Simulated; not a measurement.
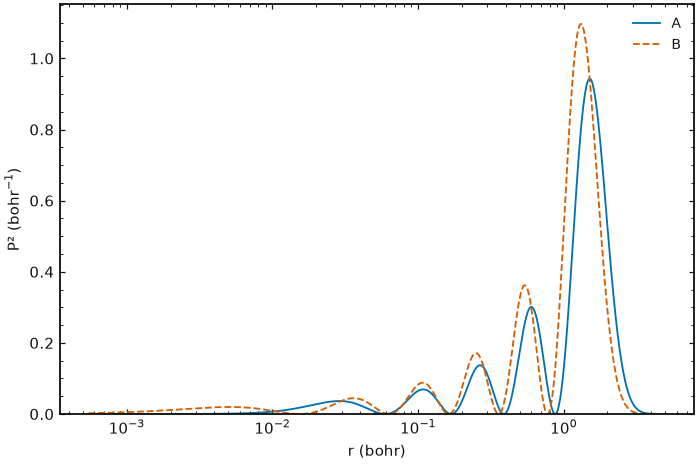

System: the U⁷⁺ ion, configuration [Xe] 4f14 5d10 6s2 6p5 (high spin). Method: scalar-relativistic Kohn-Sham, r2SCAN, spin-polarised, spherical densities, finite nucleus; computed with the in-house radial solver.

```
Z 92
configuration [Hg] 6p5 7s0 5f0
relativity scalar-relativistic
functional r2scan,r2scan
spin polarised
nucleus finite rms 5.8571 fm
c 137.035999084
```

The plot shows the radial probability densities P² of 6p up and 6s up.

Which curve belongs to which orbital?

Answer. A is 6p up; B is 6s up. 6s up: outer maximum at 1.31 bohr, ⟨r⟩ = 1.39 bohr, 5 nodes, eigenvalue −130.3 eV; 6p up: outer maximum at 1.51 bohr, ⟨r⟩ = 1.60 bohr, 4 nodes, eigenvalue −100.6 eV.

Run time: the run behind this took 0.27 s of wall time on one thread (processor not recorded).
